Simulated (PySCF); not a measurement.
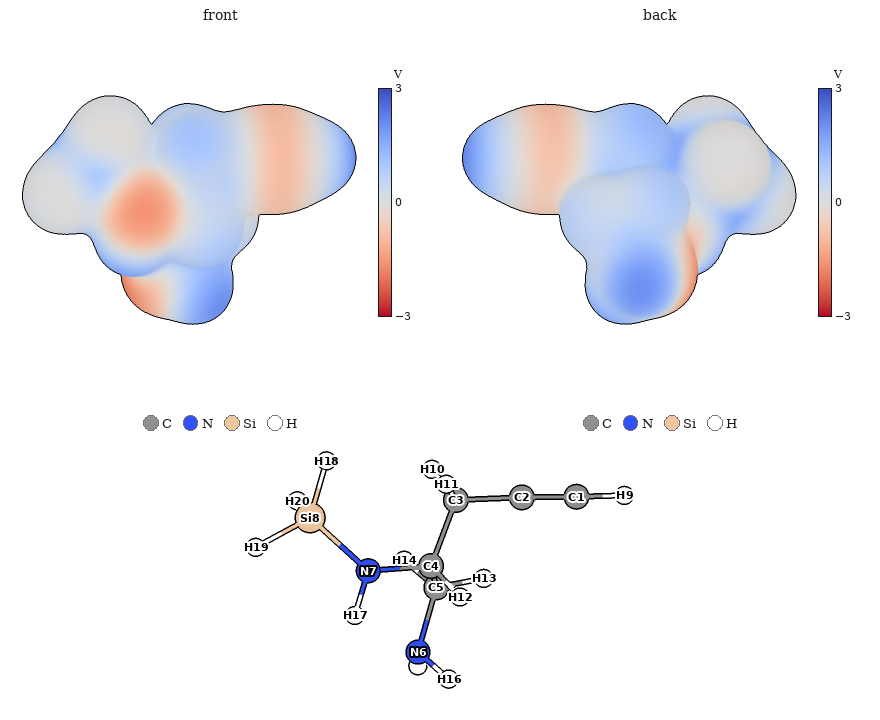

The picture shows: C₅H₁₂N₂Si (SMILES C#CC[C@H](CN)N[SiH3]). The molecular electrostatic potential painted on the density surface at 0.004 e/bohr³, seen from the front and from behind; the colour scale runs from red (negative) to blue (positive). The bare structure is drawn below in the same view.

Geometry: GFN2-xTB.

Method: PBE0/pcSseg-1, SCF density, gas phase, non-relativistic in PySCF.

```xyz
20

C    -3.0259   -1.4908   -1.1175
C    -1.9090   -1.4311   -0.6917
C    -0.5678   -1.3260   -0.1586
C    -0.2762    0.0929    0.3399
C    -0.2482    1.0840   -0.8344
N    -0.0953    2.4386   -0.3244
N     0.9540    0.1362    1.0969
Si    2.4190   -0.6689    0.6903
H    -4.0019   -1.5576   -1.4959
H     0.1561   -1.5987   -0.9307
H    -0.4573   -2.0191    0.6783
H    -1.0933    0.3953    1.0147
H    -1.1568    0.9418   -1.4426
H     0.6232    0.8629   -1.4570
H    -0.0001    3.0958   -1.0906
H    -0.9194    2.7037    0.2066
H     1.0770    1.0762    1.4489
H     2.1866   -2.1114    0.8062
H     3.3647   -0.1947    1.6965
H     2.9654   -0.4186   -0.6550
```

> Which sites attract a positive test charge, and which a negative one?

A positive charge is drawn to the negative regions and a negative charge to the positive ones. The most negative region (about −1.7 V, or −39 kcal/mol for a unit charge) lies over N6, the most positive (about +2.0 V, or +46 kcal/mol for a unit charge) over H9 and H15. N6 is a likely acceptor of a hydrogen bond.

> What dipole moment does the calculation give?

Its dipole moment is 2.03 D.

Cost: the PBE0/pcSseg-1 NMR shielding run behind this (20 atoms in its input) took 87 s (wall time) on one thread of Arm Neoverse N1, with a peak memory of 0.92 GiB. The host was shared, so the time is rough.
